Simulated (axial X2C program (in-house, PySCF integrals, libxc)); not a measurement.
# Relativistic diatomic calculation for DbN⁻

DbN⁻, single determinant with M_S = 1/2 and |Λ| = 2. Level asked for: HF, spin-free X2C-1e, Db dyall-acv3z, N dyall-av3z (cores contracted) (axial X2C program (in-house, PySCF integrals, libxc)).

### Input file
```
{"zs": [105, 7], "q": -1, "bas": ["dyall-acv3z", "dyall-av3z"], "levels": ["PBE0", "HF", "TPSS"], "cc": true, "r0": 1.96, "thr": -1.0, "nmax": 90, "npts": 10, "nst": 2, "ntry": 6}
```

The line is the task of a batch: nuclear charges, charge, bases, the levels to run, a first guess of the distance and further settings. This report covers HF without spin-orbit coupling. The log is that of the reference distance 1.768 Å.

The run was one of a batch that the task file lists, launched with:
```bash
python <driver script> task.json out
```

### Output
```
spin-free X2C-1e  HF
basis functions 288  fitting functions 1305  grid points 5078
iter        total energy     max residual
   1     -39564.585950566     2.27e+00
   2     -39564.640600536     1.16e-02
   3     -39564.642308574     1.21e-02
   4     -39564.644331701     7.75e-03
   5     -39564.645353636     2.37e-03
   6     -39564.645834066     2.16e-03
   7     -39564.646596395     1.63e-03
   8     -39564.646974200     1.62e-03
   9     -39564.647430586     1.25e-03
  10     -39564.647768562     9.39e-04
  11     -39564.647879634     6.80e-04
  12     -39564.647942875     4.14e-04
  13     -39564.647986601     1.40e-04
  14     -39564.647993807     7.65e-05
  15     -39564.647995082     5.31e-05
  16     -39564.647995428     2.16e-05
  17     -39564.647995511     1.46e-05
  18     -39564.647995527     9.16e-06
  19     -39564.647995531     4.83e-06
  20     -39564.647995532     2.69e-06
converged
one-electron -53912.30674046  Coulomb 14751.39398373  exact exchange -623.72689606  xc functional 0.00000000  nuclear repulsion 219.99165725
correlated 11  virtual 361  natural virtual 90  E(MP2) -0.368689702  MP2 remainder -0.022173204
iter   CCSD correlation   residual
   1     -0.308349452   2.90e-01
   2     -0.330629487   1.74e-01
   3     -0.339183479   7.23e-02
   4     -0.341789121   3.93e-02
   5     -0.343009800   1.60e-02
   6     -0.343229789   6.08e-03
   7     -0.343274866   3.11e-03
   8     -0.343321677   1.47e-03
   9     -0.343335122   6.48e-04
  10     -0.343326834   2.69e-04
  11     -0.343334458   1.12e-04
  12     -0.343333328   4.84e-05
  13     -0.343333630   2.47e-05
  14     -0.343333007   1.42e-05
  15     -0.343332708   7.46e-06
  16     -0.343332493   3.52e-06
  17     -0.343332399   1.95e-06
  18     -0.343332344   1.09e-06
  19     -0.343332340   6.26e-07
(T) -0.02502814242632032  T1 0.0921  D1 0.2184  max T2 0.138
```

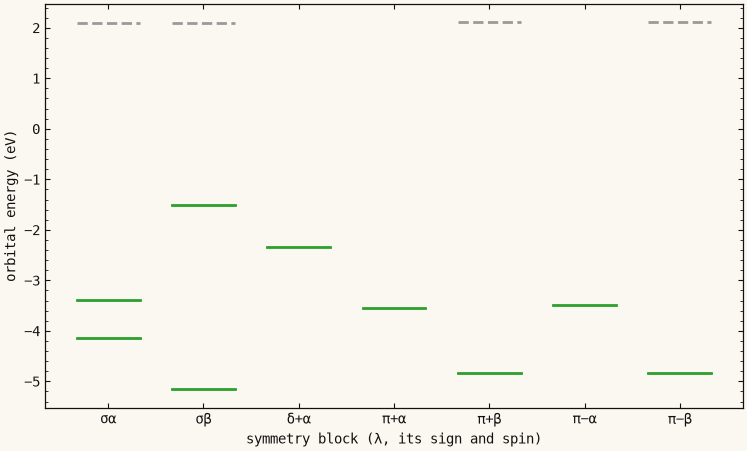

Orbital energies near the frontier at 1.77 Å, filled (solid) and empty (dashed); a label such as π−α means λ = −1 and α spin. The highest filled orbital (σβ; 61 % Db s, 16 % Db p) lies at −1.50 eV, the lowest empty one (σβ; 98 % Db p) at 2.10 eV.

### Outcome

- outcome: not converged in a step after the SCF shown
- largest ⟨S²⟩ along the curve: 1.58
- hardware: 1 thread of Arm Neoverse V1, 24 GiB of memory available, shared host
- wall time: 6.7 s

### Diagnosis

The SCF whose log is shown converged, but a later step did not. The run therefore gave no full result. Hartree–Fock lacks correlation, so it usually binds too weakly. ⟨S²⟩ reaches 1.58 where a pure state of this multiplicity has 0.75, so the determinant is spin-contaminated.
